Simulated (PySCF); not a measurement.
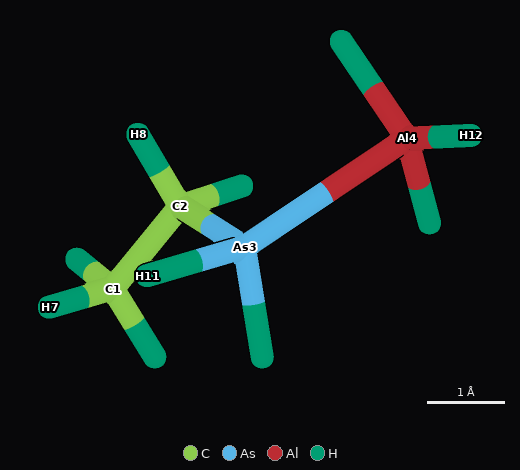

Fig. 1: The input geometry (stick view, seen at a tilt; atoms are numbered from 1 in the order of the input). Sticks mark near contacts.

## C2H10AlAs: geometry relaxation

C2H10AlAs, computed with PBE0-D3(BJ)/def2-SVP geometry optimisation, gas phase (PySCF 2.14.0).

It belongs to a series of runs on one base structure; here: H on As replaced by C2H5.

## The input
```
{"job": {"xc": "PBE0", "basis": "def2-SVP", "d3": "d3bj", "grid": 1, "shake": 0.01, "kind": "geom"}, "charge": 0, "multiplicity": 1}
C     -2.016960    -0.212720     0.017750
C     -0.700250     0.458070    -0.300580
As     0.776060    -0.158970     0.814430
Al     2.409190     0.140660    -1.222380
H     -1.983910    -1.273870    -0.137460
H     -2.821520     0.207290    -0.641540
H     -2.317290     0.004610     1.047750
H     -0.748300     1.556460    -0.195320
H     -0.405250     0.271200    -1.320400
H      0.357060    -1.587160     0.916360
H      0.140070     0.135290     2.159350
H      3.811660    -0.010960    -0.604080
H      1.814440     1.570910    -1.633510
H      1.677860    -1.115880    -1.883170
```

The first line tells a small driver script what to run in PySCF; the rest is the geometry in Å.

Machine: 1 CPU thread, shared host.

Run as:
```bash
OMP_NUM_THREADS=1 python <driver script> task.json out
```

## Log
```
step   0  E = -2559.59923100  max force = 0.029852
step   1  E = -2559.60503180  max force = 0.014475
step   2  E = -2559.60826167  max force = 0.014205
step   3  E = -2559.61109450  max force = 0.005956
step   4  E = -2559.61204899  max force = 0.003223
step   5  E = -2559.61292059  max force = 0.003465
step   6  E = -2559.61315291  max force = 0.002897
step   7  E = -2559.61339868  max force = 0.002288
step   8  E = -2559.61350246  max force = 0.001372
step   9  E = -2559.61356638  max force = 0.000787
step  10  E = -2559.61361075  max force = 0.001126
step  11  E = -2559.61366340  max force = 0.001012
step  12  E = -2559.61370699  max force = 0.000697
step  13  E = -2559.61372596  max force = 0.000527
step  14  E = -2559.61372882  max force = 0.000310
optimisation converged
```

## Trajectory as extended XYZ (Å, eV, eV/Å), 15 frames, from step=0 to step=14
```
14
Properties=species:S:1:pos:R:3:forces:R:3 step=0 energy=-69650.24273
C    -2.0170   -0.2127    0.0177   -0.7047   1.5351  -0.4399
C    -0.7003    0.4581   -0.3006   -0.4954   0.1364   0.6274
As    0.7761   -0.1590    0.8144   -0.3505   0.0220  -0.0331
Al    2.4092    0.1407   -1.2224   -0.2480   0.2851  -0.1168
H    -1.9839   -1.2739   -0.1375    0.0447  -0.9593  -0.0754
H    -2.8215    0.2073   -0.6415    0.3808  -0.3093   0.3413
H    -2.3173    0.0046    1.0477   -0.1239  -0.1368   0.2334
H    -0.7483    1.5565   -0.1953    0.0200  -0.1227   0.0678
H    -0.4052    0.2712   -1.3204    0.2668  -0.1565  -0.7420
H     0.3571   -1.5872    0.9164    0.0247  -0.5282  -0.1156
H     0.1401    0.1353    2.1593    0.3572   0.3764   0.0653
H     3.8117   -0.0110   -0.6041    0.7856  -0.0557   0.1684
H     1.8144    1.5709   -1.6335    0.0910   0.0112   0.0029
H     1.6779   -1.1159   -1.8832   -0.0484  -0.0975   0.0163
14
Properties=species:S:1:pos:R:3:forces:R:3 step=1 energy=-69650.40058
C    -2.0852   -0.2086    0.0520   -0.2110   0.4595  -0.1350
C    -0.7658    0.4487   -0.3027   -0.0660  -0.0769  -0.0152
As    0.7739   -0.1643    0.7568   -0.7443  -0.1319  -0.2213
Al    2.5133    0.1472   -1.2133    0.0005   0.1775   0.0868
H    -2.0613   -1.2922   -0.1105    0.0098  -0.1387   0.0339
H    -2.8976    0.2085   -0.5744    0.1190  -0.1157   0.0609
H    -2.3635   -0.0062    1.0958   -0.0175  -0.1148   0.1021
H    -0.8036    1.5436   -0.1890    0.0245  -0.0131   0.0396
H    -0.4968    0.2598   -1.3493    0.0465  -0.0240  -0.1300
H     0.3464   -1.6085    0.8580    0.1371  -0.1632  -0.0201
H     0.1574    0.1910    2.0947    0.4011   0.2085   0.1483
H     3.9462   -0.0145   -0.5813    0.2702  -0.0313   0.0346
H     1.9531    1.5864   -1.6350    0.0484   0.0205   0.0003
H     1.7763   -1.1059   -1.8846   -0.0182  -0.0565   0.0151
14
Properties=species:S:1:pos:R:3:forces:R:3 step=2 energy=-69650.48847
C    -2.1599   -0.2145    0.1072    0.0096   0.1154   0.0115
C    -0.8601    0.4364   -0.3308    0.1015  -0.0201  -0.1072
As    0.7457   -0.1520    0.6522   -0.7304  -0.1504  -0.2732
Al    2.6427    0.1516   -1.1912   -0.0094   0.1326   0.1675
H    -2.1375   -1.3035   -0.0435   -0.0033  -0.0328   0.0233
H    -3.0063    0.1844   -0.4749    0.0159  -0.0135  -0.0225
H    -2.3802   -0.0183    1.1685    0.0269  -0.0446   0.0071
H    -0.8927    1.5313   -0.2189    0.0218   0.0083   0.0067
H    -0.6459    0.2409   -1.3928   -0.0049  -0.0160  -0.0106
H     0.3444   -1.6099    0.7721    0.1543  -0.0023   0.0581
H     0.2033    0.2512    2.0088    0.3693   0.0725   0.1433
H     4.0554   -0.0670   -0.4900    0.0189  -0.0333   0.0050
H     2.1764    1.6223   -1.6189    0.0256   0.0103  -0.0126
H     1.9073   -1.0681   -1.9307    0.0043  -0.0261   0.0036
14
Properties=species:S:1:pos:R:3:forces:R:3 step=3 energy=-69650.56555
C    -2.2528   -0.2185    0.1713    0.1569  -0.3062   0.1392
C    -0.9970    0.4124   -0.4005    0.1681   0.1538   0.0484
As    0.6788   -0.1316    0.4754   -0.0694  -0.2643  -0.2368
Al    2.7818    0.1669   -1.1229   -0.1284   0.0204   0.1528
H    -2.2339   -1.3171    0.0591   -0.0145   0.1072  -0.0183
H    -3.1459    0.1490   -0.3484   -0.1188   0.0796  -0.0634
H    -2.3759   -0.0112    1.2481    0.0247   0.0697  -0.0978
H    -1.0171    1.5098   -0.3096   -0.0185   0.0200  -0.0572
H    -0.8665    0.1874   -1.4745    0.0134  -0.0163   0.1549
H     0.3491   -1.6062    0.6496    0.1022   0.1378   0.1195
H     0.4054    0.3193    1.8973   -0.0201  -0.0208  -0.0147
H     4.1292   -0.1524   -0.2993   -0.2162   0.0002  -0.0305
H     2.4619    1.6776   -1.5495    0.0315   0.0017  -0.0278
H     2.0759   -1.0005   -1.9788    0.0892   0.0173  -0.0683
14
Properties=species:S:1:pos:R:3:forces:R:3 step=4 energy=-69650.59153
C    -2.2410   -0.2064    0.1610    0.0409  -0.1656   0.0462
C    -0.9676    0.3986   -0.3992    0.0651   0.0574   0.0723
As    0.6813   -0.1679    0.4953    0.0348  -0.0990  -0.1657
Al    2.7357    0.1801   -1.1259   -0.0867   0.0072   0.1238
H    -2.2404   -1.3049    0.0638   -0.0052   0.0581  -0.0162
H    -3.1219    0.1717   -0.3778   -0.0417   0.0341  -0.0131
H    -2.3735    0.0237    1.2304    0.0039   0.0487  -0.0434
H    -0.9725    1.4978   -0.3256    0.0138  -0.0004  -0.0338
H    -0.8223    0.1557   -1.4647   -0.0055  -0.0177   0.0545
H     0.3644   -1.6353    0.7039    0.0264   0.0565   0.0512
H     0.4041    0.2973    1.9110    0.0143   0.0107  -0.0162
H     4.0759   -0.1172   -0.2967   -0.1152  -0.0133  -0.0042
H     2.3946    1.6866   -1.5513    0.0045   0.0045  -0.0099
H     2.0761   -0.9951   -2.0069    0.0506   0.0190  -0.0454
14
Properties=species:S:1:pos:R:3:forces:R:3 step=5 energy=-69650.61524
C    -2.2514   -0.1939    0.1865   -0.0527   0.0596  -0.0579
C    -0.9787    0.3631   -0.4239   -0.1034   0.0186   0.0310
As    0.6732   -0.2080    0.4263    0.1782   0.0139   0.0742
Al    2.7217    0.2035   -1.0976   -0.0537  -0.0144  -0.0861
H    -2.2805   -1.2921    0.1345    0.0085  -0.0270  -0.0035
H    -3.1383    0.1871   -0.3480    0.0555  -0.0191   0.0405
H    -2.3494    0.0933    1.2434   -0.0293   0.0116   0.0411
H    -0.9569    1.4643   -0.3984    0.0099  -0.0122  -0.0167
H    -0.8609    0.0724   -1.4774   -0.0389  -0.0124  -0.0836
H     0.3688   -1.6574    0.7094   -0.0223  -0.0871  -0.0114
H     0.4758    0.2920    1.8405   -0.0158   0.0570   0.0079
H     3.9795   -0.1182   -0.1755    0.0451  -0.0174   0.0673
H     2.4043    1.7205   -1.5088   -0.0100   0.0091   0.0283
H     2.1855   -0.9418   -2.0939    0.0289   0.0197  -0.0311
14
Properties=species:S:1:pos:R:3:forces:R:3 step=6 energy=-69650.62157
C    -2.2645   -0.1882    0.2129   -0.0331   0.0831  -0.0319
C    -1.0035    0.3452   -0.4416   -0.0639  -0.0132   0.0112
As    0.6702   -0.2193    0.3780    0.0775   0.0058   0.1062
Al    2.7379    0.2098   -1.0871    0.0047  -0.0033  -0.1490
H    -2.3028   -1.2868    0.1873    0.0044  -0.0325   0.0071
H    -3.1598    0.1882   -0.3093    0.0348  -0.0195   0.0217
H    -2.3370    0.1282    1.2639   -0.0186  -0.0081   0.0329
H    -0.9747    1.4462   -0.4438    0.0187  -0.0050  -0.0027
H    -0.9185    0.0304   -1.4923   -0.0270  -0.0116  -0.0503
H     0.3746   -1.6675    0.6866   -0.0255  -0.0477  -0.0197
H     0.5113    0.2995    1.7915   -0.0282   0.0396  -0.0217
H     3.9432   -0.1342   -0.1032    0.0469  -0.0149   0.0651
H     2.4396    1.7381   -1.4724   -0.0086   0.0098   0.0368
H     2.2769   -0.9045   -2.1532    0.0180   0.0174  -0.0057
14
Properties=species:S:1:pos:R:3:forces:R:3 step=7 energy=-69650.62825
C    -2.2800   -0.1797    0.2605    0.0012   0.0709   0.0050
C    -1.0437    0.3142   -0.4685    0.0047  -0.0069  -0.0238
As    0.6636   -0.2343    0.3045   -0.0634  -0.0456   0.0663
Al    2.7751    0.2198   -1.0853    0.0689   0.0188  -0.1177
H    -2.3284   -1.2785    0.2812    0.0010  -0.0154   0.0119
H    -3.1909    0.1849   -0.2396   -0.0066  -0.0142  -0.0061
H    -2.3105    0.1814    1.3001    0.0069  -0.0225   0.0049
H    -1.0041    1.4138   -0.5147    0.0056   0.0059   0.0014
H    -1.0135   -0.0395   -1.5116   -0.0050  -0.0071   0.0144
H     0.3613   -1.6777    0.6431    0.0143  -0.0019  -0.0092
H     0.5429    0.3133    1.7103   -0.0274   0.0197  -0.0159
H     3.8959   -0.1640   -0.0104    0.0101  -0.0065   0.0163
H     2.4976    1.7675   -1.4067   -0.0052   0.0033   0.0346
H     2.4274   -0.8363   -2.2455   -0.0052   0.0016   0.0179
14
Properties=species:S:1:pos:R:3:forces:R:3 step=8 energy=-69650.63108
C    -2.2805   -0.1717    0.2708    0.0082   0.0260   0.0172
C    -1.0459    0.3007   -0.4751    0.0188  -0.0233  -0.0113
As    0.6633   -0.2477    0.3004   -0.0705  -0.0189  -0.0035
Al    2.7812    0.2264   -1.0962    0.0543   0.0167  -0.0151
H    -2.3348   -1.2702    0.3109   -0.0023   0.0003   0.0079
H    -3.1927    0.1884   -0.2292   -0.0179  -0.0046  -0.0114
H    -2.3024    0.2052    1.3053    0.0113  -0.0139  -0.0067
H    -0.9981    1.3991   -0.5380    0.0117   0.0037   0.0013
H    -1.0274   -0.0691   -1.5132    0.0039  -0.0055   0.0286
H     0.3629   -1.6910    0.6459    0.0058   0.0227  -0.0030
H     0.5346    0.3147    1.6996   -0.0078   0.0001  -0.0131
H     3.8914   -0.1641   -0.0086   -0.0017  -0.0011  -0.0200
H     2.4891    1.7783   -1.3820   -0.0016   0.0011   0.0178
H     2.4521   -0.8140   -2.2734   -0.0122  -0.0034   0.0113
14
Properties=species:S:1:pos:R:3:forces:R:3 step=9 energy=-69650.63282
C    -2.2823   -0.1654    0.2867   -0.0027  -0.0085   0.0085
C    -1.0551    0.2859   -0.4839    0.0098   0.0095  -0.0033
As    0.6581   -0.2555    0.2834   -0.0039  -0.0048  -0.0300
Al    2.7947    0.2343   -1.1028    0.0093   0.0118   0.0405
H    -2.3396   -1.2630    0.3509   -0.0012   0.0061  -0.0011
H    -3.2010    0.1862   -0.2084    0.0001   0.0003   0.0001
H    -2.2876    0.2297    1.3143    0.0032   0.0034  -0.0036
H    -1.0009    1.3830   -0.5660    0.0004  -0.0021  -0.0084
H    -1.0509   -0.1030   -1.5145   -0.0009  -0.0074   0.0082
H     0.3577   -1.6961    0.6358    0.0071   0.0019   0.0113
H     0.5308    0.3167    1.6780   -0.0045  -0.0054   0.0064
H     3.8934   -0.1734   -0.0089   -0.0065  -0.0031  -0.0261
H     2.4992    1.7920   -1.3494    0.0012   0.0005  -0.0004
H     2.4764   -0.7866   -2.2980   -0.0114  -0.0022  -0.0021
14
Properties=species:S:1:pos:R:3:forces:R:3 step=10 energy=-69650.63402
C    -2.2794   -0.1587    0.2908    0.0000  -0.0179   0.0048
C    -1.0497    0.2717   -0.4879   -0.0042   0.0080   0.0123
As    0.6596   -0.2682    0.2875    0.0126   0.0156  -0.0325
Al    2.7898    0.2451   -1.1086   -0.0076  -0.0082   0.0579
H    -2.3432   -1.2546    0.3744    0.0005   0.0048  -0.0037
H    -3.1969    0.1890   -0.2095    0.0027   0.0048   0.0023
H    -2.2805    0.2532    1.3116   -0.0019   0.0089  -0.0018
H    -0.9880    1.3670   -0.5871    0.0006  -0.0030  -0.0110
H    -1.0484   -0.1339   -1.5118   -0.0013  -0.0081  -0.0022
H     0.3566   -1.7058    0.6492    0.0096  -0.0027   0.0032
H     0.5276    0.3117    1.6786   -0.0021  -0.0028   0.0058
H     3.8988   -0.1716   -0.0300    0.0031  -0.0018  -0.0207
H     2.4819    1.8044   -1.3289   -0.0014  -0.0002  -0.0051
H     2.4646   -0.7645   -2.3112   -0.0106   0.0027  -0.0092
14
Properties=species:S:1:pos:R:3:forces:R:3 step=11 energy=-69650.63546
C    -2.2766   -0.1496    0.3025    0.0017  -0.0216  -0.0003
C    -1.0487    0.2515   -0.4944   -0.0136  -0.0049   0.0119
As    0.6606   -0.2795    0.2851    0.0520   0.0404  -0.0079
Al    2.7864    0.2592   -1.1135   -0.0403  -0.0206   0.0435
H    -2.3463   -1.2422    0.4178    0.0017   0.0011  -0.0046
H    -3.1952    0.1885   -0.2027    0.0069   0.0078   0.0054
H    -2.2685    0.2910    1.3110   -0.0082   0.0121   0.0024
H    -0.9800    1.3433   -0.6232    0.0033  -0.0042  -0.0099
H    -1.0549   -0.1820   -1.5064   -0.0063  -0.0065  -0.0151
H     0.3691   -1.7169    0.6557   -0.0065  -0.0073  -0.0025
H     0.5229    0.3074    1.6730    0.0009  -0.0056   0.0038
H     3.9122   -0.1811   -0.0650    0.0115  -0.0030   0.0006
H     2.4695    1.8220   -1.2918    0.0027   0.0016  -0.0120
H     2.4425   -0.7267   -2.3309   -0.0060   0.0105  -0.0154
14
Properties=species:S:1:pos:R:3:forces:R:3 step=12 energy=-69650.63664
C    -2.2715   -0.1410    0.3142    0.0039  -0.0046  -0.0044
C    -1.0449    0.2278   -0.5001   -0.0130  -0.0100   0.0030
As    0.6652   -0.2905    0.2854    0.0313   0.0358   0.0204
Al    2.7763    0.2741   -1.1180   -0.0316  -0.0276   0.0140
H    -2.3474   -1.2289    0.4639    0.0017  -0.0027  -0.0010
H    -3.1897    0.1873   -0.1980    0.0049   0.0040   0.0044
H    -2.2569    0.3324    1.3077   -0.0062   0.0056   0.0034
H    -0.9693    1.3145   -0.6631   -0.0009  -0.0007  -0.0068
H    -1.0591   -0.2364   -1.4985   -0.0030  -0.0031  -0.0114
H     0.3770   -1.7259    0.6669    0.0009  -0.0093  -0.0112
H     0.5229    0.3031    1.6702    0.0020   0.0006  -0.0008
H     3.9216   -0.1917   -0.1034    0.0122  -0.0024   0.0115
H     2.4559    1.8406   -1.2544    0.0009   0.0009  -0.0091
H     2.4128   -0.6806   -2.3554   -0.0031   0.0136  -0.0120
14
Properties=species:S:1:pos:R:3:forces:R:3 step=13 energy=-69650.63716
C    -2.2680   -0.1362    0.3235    0.0024   0.0058  -0.0036
C    -1.0440    0.2130   -0.5031   -0.0029  -0.0144  -0.0066
As    0.6688   -0.2920    0.2859    0.0097   0.0213   0.0271
Al    2.7684    0.2811   -1.1210   -0.0118  -0.0139  -0.0093
H    -2.3450   -1.2205    0.4971    0.0001  -0.0026   0.0022
H    -3.1869    0.1830   -0.1929    0.0000  -0.0005   0.0011
H    -2.2503    0.3599    1.3059   -0.0009  -0.0013   0.0022
H    -0.9673    1.2956   -0.6905   -0.0011   0.0008  -0.0013
H    -1.0631   -0.2726   -1.4915    0.0004  -0.0002  -0.0018
H     0.3907   -1.7292    0.6696   -0.0021  -0.0020  -0.0090
H     0.5229    0.3041    1.6692    0.0023   0.0000  -0.0025
H     3.9269   -0.2059   -0.1309    0.0022  -0.0019   0.0108
H     2.4537    1.8513   -1.2305    0.0029   0.0007  -0.0048
H     2.3860   -0.6467   -2.3736   -0.0011   0.0083  -0.0044
14
Properties=species:S:1:pos:R:3:forces:R:3 step=14 energy=-69650.63724
C    -2.2665   -0.1362    0.3276    0.0004   0.0069  -0.0014
C    -1.0443    0.2091   -0.5031    0.0030  -0.0067  -0.0077
As    0.6707   -0.2877    0.2873   -0.0065   0.0042   0.0160
Al    2.7652    0.2815   -1.1233    0.0028   0.0002  -0.0154
H    -2.3417   -1.2193    0.5089   -0.0005  -0.0012   0.0026
H    -3.1864    0.1782   -0.1900   -0.0016  -0.0023  -0.0008
H    -2.2490    0.3672    1.3063    0.0021  -0.0032   0.0010
H    -0.9698    1.2904   -0.6989   -0.0025   0.0011   0.0005
H    -1.0638   -0.2838   -1.4881    0.0026  -0.0001   0.0031
H     0.3963   -1.7263    0.6687    0.0011   0.0018  -0.0022
H     0.5236    0.3080    1.6704    0.0006   0.0003  -0.0013
H     3.9261   -0.2162   -0.1403   -0.0048  -0.0018   0.0046
H     2.4602    1.8542   -1.2264    0.0038  -0.0004  -0.0006
H     2.3724   -0.6342   -2.3818   -0.0005   0.0012   0.0014
```

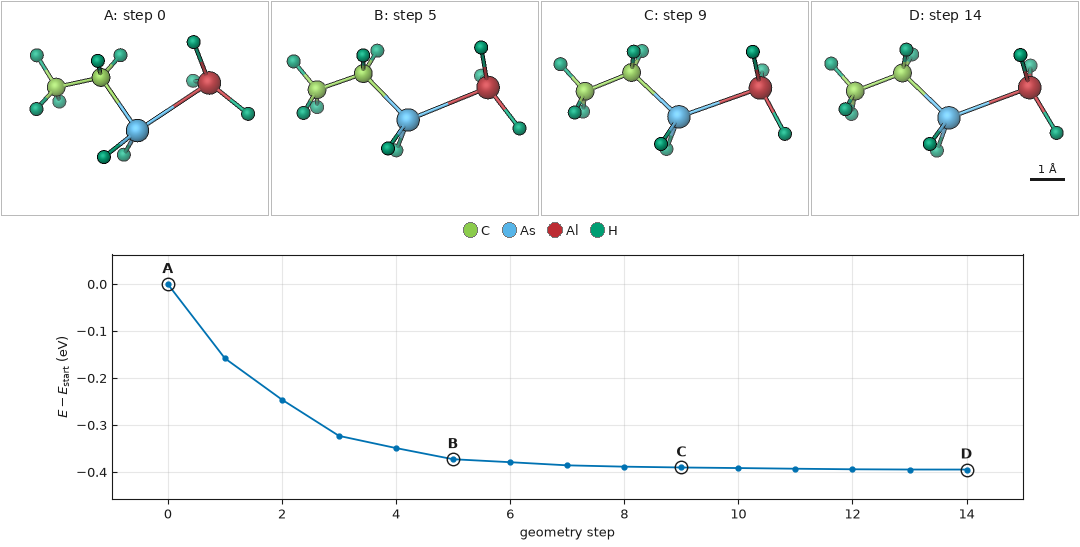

Fig. 2: Frames of the relaxation (ball-and-stick view, seen at a tilt) above the curves, on which the letters mark them (steps are counted from 0).

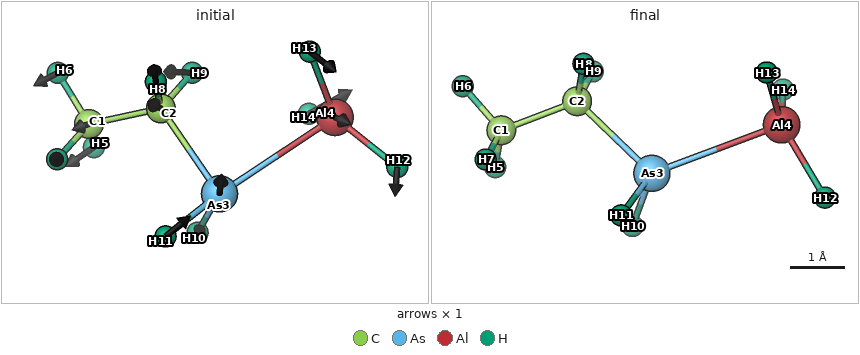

Fig. 3: Before (left) and after (right) the relaxation, at one scale (ball-and-stick view, seen at a tilt). The black arrows give the displacements, at true length. The largest move after the best rigid fit is that of H14, 0.99 Å. Largest moves by element: H 0.99 Å, As 0.55 Å, C 0.47 Å, Al 0.42 Å. Distances before and after: Al4–H12 1.540 → 1.601 Å, As3–Al4 2.628 → 2.589 Å, C1–H5 1.073 → 1.101 Å, C2–H9 1.078 → 1.102 Å. Among the angles that change: Al4–As3–H11 157.8° → 119.4°, C2–As3–Al4 89.5° → 115.7°, Al4–As3–H10 109.7° → 119.5°. After 14 geometry steps the energy has fallen by 0.395 eV. Largest force component: 1.5 eV/Å at the start, 0.016 eV/Å at the end. (Atoms are counted from 1 in the order of the input.)

## Key numbers

- outcome: converged
- total energy: −2559.613729 hartree
- dipole moment: 5.16 D
- point group: C1
- wall time: 1.7 min
- peak memory: 0.54 GiB

Hardware used: one thread of Arm Neoverse V1. The machine was shared with other jobs.
